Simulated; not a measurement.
# Br on the Fe(110) surface

Br atoms on one face of a Fe(110) slab of four planes, one for every four atoms of the outermost plane. The atoms were relaxed with PBE. Deeper planes are drawn paler.

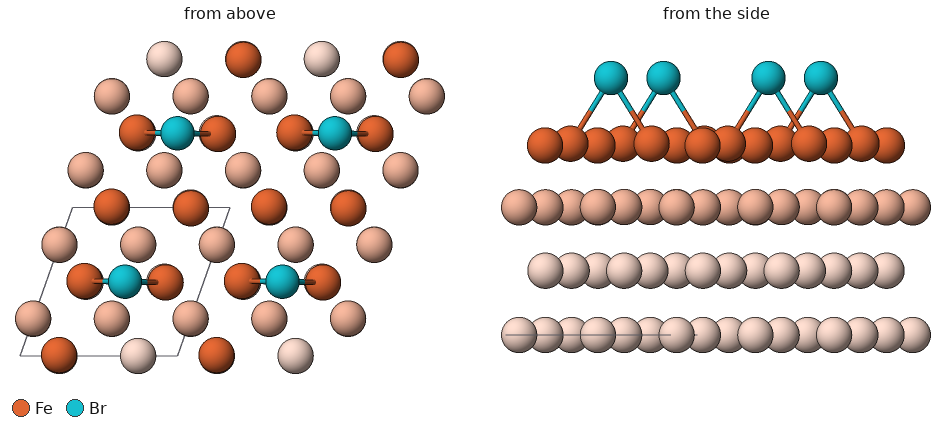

Each Br sits on a bridge between two atoms, 2.10 Å above the outermost plane of Fe, with Br–Fe distances of 2.44 Å. Whether another site would be lower in energy isn't told by this run.

The run (relaxation of atoms and DOS, PBE, spin-polarised, Fe16Br, 17 atoms, k-mesh 7×7×1, cutoff 420 eV) took 30 min on 4 threads of Arm Neoverse V1, shared host.
